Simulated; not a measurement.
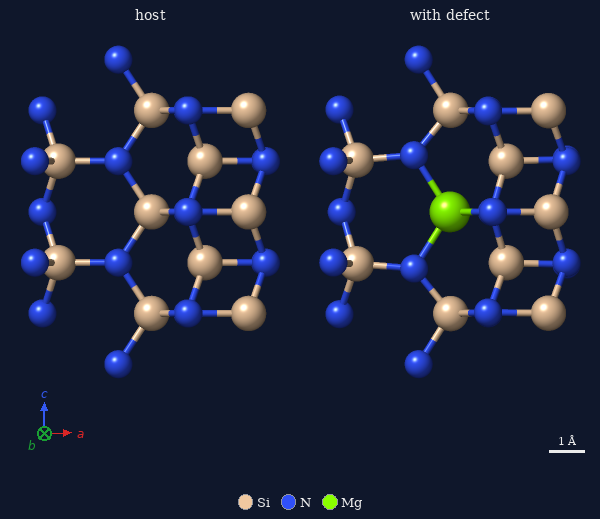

Left: perfect Si3N4. Right: the same region with one point defect, after relaxing the atoms in a supercell of 168 sites. Style: ball-and-stick. Shown: the atoms within 4.6 Å of one point, in a slice 5.0 Å thick across the line of sight, along the b axis.

Method: DFT, PBEsol, PAW, plane waves. Settings: plane-wave cutoff 420 eV; k-point mesh 1 × 1 × 1; mesh shifted by (0.25, 0.25, 0.25); collinear spin. Fermi-Dirac smearing of 0.01 eV. A uniform background neutralises the charged cell. The axes drawn are those of the host's conventional cell.

Which defect is it?

A silicon atom is replaced by magnesium.

The charge state of the cell is +1.

How does the lattice respond?

In the host the Si atom has 4 N at 1.73 to 1.74 Å; the Mg atom ends with 4 N at 1.92 to 1.96 Å. Of the host's atoms, a nitrogen atom moves furthest from its site, by 0.21 Å. The Mg atom itself moves 0.06 Å from where it was put. The cell's net moment is 0.99 μB.

Limits of the set-up: the cell is charged, on a uniform background, and energies carry no finite-size correction.

The PBEsol relaxation behind this (168 atoms in its input) took 44 s of wall time on one NVIDIA GB300 GPU, with 8 threads of Arm Neoverse V2. Launch command: `dft run in.yaml --threads 8 --pin off --max-ram 118750MiB --runs-dir r --events-out ev --progress --plain --backend cuda --devices 0,`. The machine was shared, and the program was a development build.
